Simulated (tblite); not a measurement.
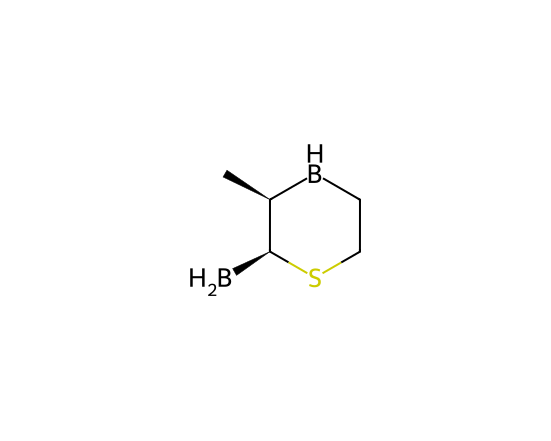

Figure made from data computed with tblite.

### Transcribe the drawing into SMILES.

B[C@@H]1SCCB[C@@H]1C

### What is the molecular formula?

C5H12B2S.

### An optimisation with GFN2-xTB gave a structure of which point group?

C1.

Cost: the GFN2-xTB harmonic vibrations run behind this (20 atoms in its input) needed 1.3 s (wall time) on one thread of Arm Neoverse N1, with a peak memory of 0.18 GiB. The host was shared, so the time is rough.
